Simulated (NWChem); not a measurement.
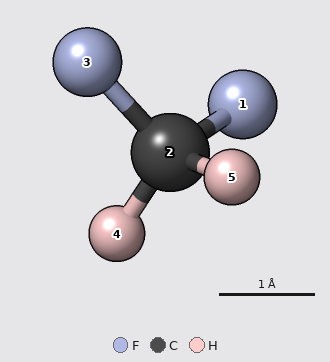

*The structure as given in the input (ball-and-stick view, seen at a tilt; atoms are numbered from 1 in the order of the input).*

Bond lengths as drawn: C–F 1.35 Å and C–H 1.09 Å.

## Run report: CH₂F₂ (charge −1), single-point calculation (part 1 of 2)

CH₂F₂, charge −1, multiplicity 2, computed with M06-L/aug-cc-pVDZ, UKS (NWChem 7.3.0).

The run did not end well. The geometry is that of the parent species in another charge or spin state. The geometry comes from this level: PBE0-D4/def2-TZVP.

Output
```
Northwest Computational Chemistry Package (NWChem) 7.3.0
             --------------------------------------------------------

           Job information
           ---------------

    nwchem branch   = 7.3.0
    use scalapack   = T
    input           = ch2f2.nw
    prefix          = ch2f2.
    data base       = ./ch2f2.db
    status          = startup
    nproc           =        1

           Memory information
           ------------------

    heap     =     72089600 doubles =      550.0 Mbytes
    stack    =     72089597 doubles =      550.0 Mbytes
    global   =    144179200 doubles =     1100.0 Mbytes (distinct from heap & stack)
    total    =    288358397 doubles =     2200.0 Mbytes
    verify   = yes
    hardfail = no

           Directory information
           ---------------------

  0 permanent = .
  0 scratch   = .

                                NWChem Input Module
                                -------------------

 Scaling coordinates for geometry "geometry" by  1.889725989
 (inverse scale =  0.529177249)

                             Geometry "geometry" -> ""
                             -------------------------

 Output coordinates in angstroms (scale by  1.889725989 to convert to a.u.)

  No.       Tag          Charge          X              Y              Z
 ---- ---------------- ---------- -------------- -------------- --------------
    1 F                    9.0000    -1.07330000     0.19120000     0.69830000
    2 C                    6.0000     0.01010000    -0.01690000    -0.08230000
    3 F                    9.0000     1.09050000    -0.17920000     0.71320000
    4 H                    1.0000    -0.14270000    -0.93290000    -0.65950000
    5 H                    1.0000     0.16530000     0.86420000    -0.71110000

      Atomic Mass
      -----------

      F                 18.998400
      C                 12.000000
      H                  1.007825

 Effective nuclear repulsion energy (a.u.)      77.4682161420

            Nuclear Dipole moment (a.u.)
            ----------------------------
        X                 Y               Z
 ---------------- ---------------- ----------------
     0.4497547853    -0.1173519839    20.4829289628

            XYZ format geometry
            -------------------
     5
 geometry
 F                    -1.07330000     0.19120000     0.69830000
 C                     0.01010000    -0.01690000    -0.08230000
 F                     1.09050000    -0.17920000     0.71320000
 H                    -0.14270000    -0.93290000    -0.65950000
 H                     0.16530000     0.86420000    -0.71110000

 ==============================================================================
                                internuclear distances
 ------------------------------------------------------------------------------
       center one      |      center two      | atomic units |  angstroms
 ------------------------------------------------------------------------------
    2 C                |   1 F                |     2.55386  |     1.35144
    3 F                |   2 C                |     2.55388  |     1.35145
    4 H                |   2 C                |     2.06626  |     1.09342
    5 H                |   2 C                |     2.06648  |     1.09353
 ------------------------------------------------------------------------------
                         number of included internuclear distances:          4
 ==============================================================================

 ==============================================================================
                                 internuclear angles
 ------------------------------------------------------------------------------
        center 1       |       center 2       |       center 3       |  degrees
 ------------------------------------------------------------------------------
    1 F                |   2 C                |   3 F                |   108.63
    1 F                |   2 C                |   4 H                |   108.78
    1 F                |   2 C                |   5 H                |   108.77
    3 F                |   2 C                |   4 H                |   108.77
    3 F                |   2 C                |   5 H                |   108.77
    4 H                |   2 C                |   5 H                |   113.03
 ------------------------------------------------------------------------------
                            number of included internuclear angles:          6
 ==============================================================================

 Summary of "ao basis" -> "" (spherical)
 ------------------------------------------------------------------------------
       Tag                 Description            Shells   Functions and Types
 ---------------- ------------------------------  ------  ---------------------
 *                        aug-cc-pVDZ                 on all atoms

                                 NWChem DFT Module
                                 -----------------

                      Basis "ao basis" -> "ao basis" (spherical)
                      -----
  [basis functions not shown]

 Summary of "ao basis" -> "ao basis" (spherical)
 ------------------------------------------------------------------------------
       Tag                 Description            Shells   Functions and Types
 ---------------- ------------------------------  ------  ---------------------
 F                        aug-cc-pVDZ                9       23   4s3p2d
 C                        aug-cc-pVDZ                9       23   4s3p2d
 H                        aug-cc-pVDZ                5        9   3s2p

 Summary of "ao basis" -> "ao basis" (spherical)
 ------------------------------------------------------------------------------
       Tag                 Description            Shells   Functions and Types
 ---------------- ------------------------------  ------  ---------------------
 F                        aug-cc-pVDZ                9       23   4s3p2d
 C                        aug-cc-pVDZ                9       23   4s3p2d
 H                        aug-cc-pVDZ                5        9   3s2p

  Caching 1-el integrals
  itol2e modified to match energy
  convergence criterion.
  tol_rho modified to match energy
  convergence criterion.

            General Information
            -------------------
          SCF calculation type: DFT
          Wavefunction type:  spin polarized.
          No. of atoms     :     5
          No. of electrons :    27
           Alpha electrons :    14
            Beta electrons :    13
          Charge           :    -1
          Spin multiplicity:     2
          Use of symmetry is: off; symmetry adaption is: off
          Maximum number of iterations: 100
          AO basis - number of functions:    87
                     number of shells:    37
          Convergence on energy requested:  1.00D-08
          Convergence on density requested:  1.00D-05
          Convergence on gradient requested:  5.00D-04

              XC Information
              --------------
                        M06-L Method XC Functional
                         M06-L Exchange Functional  1.000
                       M06-L Correlation Potential  1.000

             Grid Information
             ----------------
          Grid used for XC integration:  xfine
          Radial quadrature: Mura-Knowles
          Angular quadrature: Lebedev.
          Tag              B.-S. Rad. Rad. Pts. Rad. Cut. Ang. Pts.
          ---              ---------- --------- --------- ---------
          F                   0.50      100          11.0      1454
          C                   0.70      100          12.0      1454
          H                   0.35      100          13.0      1202
          Grid pruning is: on
          Number of quadrature shells:   500
          Spatial weights used:  Erf1

          Convergence Information
          -----------------------
          Convergence aids based upon iterative change in
          total energy or number of iterations.
          Levelshifting, if invoked, occurs when the
          HOMO/LUMO gap drops below (HL_TOL):  1.00D-02
          DIIS, if invoked, will attempt to extrapolate
          using up to (NFOCK): 10 stored Fock matrices.

                    Damping( 0%)  Levelshifting(0.5)       DIIS
                  --------------- ------------------- ---------------
          dE  on:    start            ASAP                start
          dE off:    2 iters        100 iters           100 iters

      Screening Tolerance Information
      -------------------------------
          Density screening/tol_rho:  1.00D-11
          AO Gaussian exp screening on grid/accAOfunc:  18
          CD Gaussian exp screening on grid/accCDfunc:  20
          XC Gaussian exp screening on grid/accXCfunc:  20
          Schwarz screening/accCoul:  1.00D-09

      Superposition of Atomic Density Guess
      -------------------------------------

 Sum of atomic energies:        -237.44286020

 Renormalizing density from      26.00 to     27

      Non-variational initial energy
      ------------------------------

 Total energy =    -243.757697
 1-e energy   =    -501.881956
 2-e energy   =     180.656043
 HOMO         =       0.167683
 LUMO         =       0.178851

   Time after variat. SCF:      0.2

     ---------------------------------------------
      Total Density - Mulliken Population Analysis
     ---------------------------------------------

    Atom       Charge   Shell Charges
 -----------   ------   -------------------------------------------------------
    1 F    9     9.53   2.00  0.83  1.05  0.13  3.08  2.25  0.17  0.00  0.01
    2 C    6     2.11   2.01  0.59  0.09 -1.83  1.28  0.05 -0.13  0.14 -0.09
    3 F    9     9.53   2.00  0.83  1.05  0.13  3.08  2.25  0.17  0.00  0.01
    4 H    1     2.92   0.78  0.78  1.37  0.02 -0.03
    5 H    1     2.92   0.78  0.78  1.36  0.02 -0.03

     --------------------------------------------
      Spin Density - Mulliken Population Analysis
     --------------------------------------------

    Atom       Charge   Shell Charges
 -----------   ------   -------------------------------------------------------
    1 F    9     0.07  -0.00  0.00 -0.00  0.07  0.00  0.00 -0.00  0.00 -0.00
    2 C    6    -1.98   0.00 -0.00 -0.01 -1.84  0.00 -0.00 -0.14 -0.00  0.00
    3 F    9     0.07  -0.00  0.00 -0.00  0.07  0.00  0.00 -0.00  0.00 -0.00
    4 H    1     1.42   0.00  0.11  1.35 -0.00 -0.03
    5 H    1     1.42   0.00  0.11  1.35 -0.00 -0.03
   Time prior to 1st pass:      0.2

 Grid_pts file          = ./ch2f2.gridpts.0
 Record size in doubles =  12289        No. of grid_pts per rec  =   3070
 Max. records in memory =    262        Max. recs in file   = *********

 Grid integrated density:      26.999999245357
 Requested integration accuracy:   0.10E-07

           Memory utilization after 1st SCF pass:
           Heap Space remaining (MW):       35.31            35311936
          Stack Space remaining (MW):       72.09            72088684
```

Run time: the NWChem run behind this (5 atoms in its input) was stopped at its time limit after 6.4 min of wall time on one thread of Intel Xeon 6975P-C (Granite Rapids). Command: `nwchem ch2f2.nw > ch2f2.out`. The host was shared, so the time is rough.
